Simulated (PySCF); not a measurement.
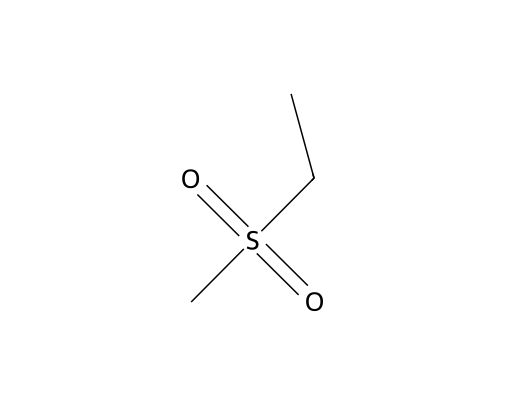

Source: calculation with PySCF.

A structural formula.

Transcribe the drawing into SMILES.

Answer. CCS(C)(=O)=O

What is the molecular formula?

Answer. C3H8O2S.

Timing: the PBE0-D3(BJ)/def2-SVP geometry optimisation behind this (14 atoms in its input) needed 26 s of wall time on one thread of Arm Neoverse V2, with a peak memory of 0.49 GiB. The host was shared with other jobs.
